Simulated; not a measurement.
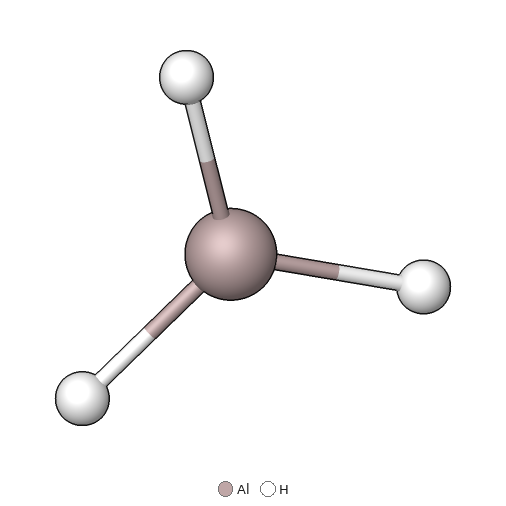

Harmonic vibrations computed with RKS PBE0-D4/def2-TZVP at a stationary point of the same level.

Is this a minimum or a saddle point?

A minimum: no imaginary frequency, and the lowest mode lies at 704 cm⁻¹.

How many vibrational modes are there, and where do they lie?

6 modes: 704, 789, 789, 1925, 1934, 1934 cm⁻¹.

The PBE0-D4/def2-TZVP vibrational analysis behind this (4 atoms in its input) took 3.1 s on 2 threads of Arm Neoverse V2. The host was shared, and the program was a development build.
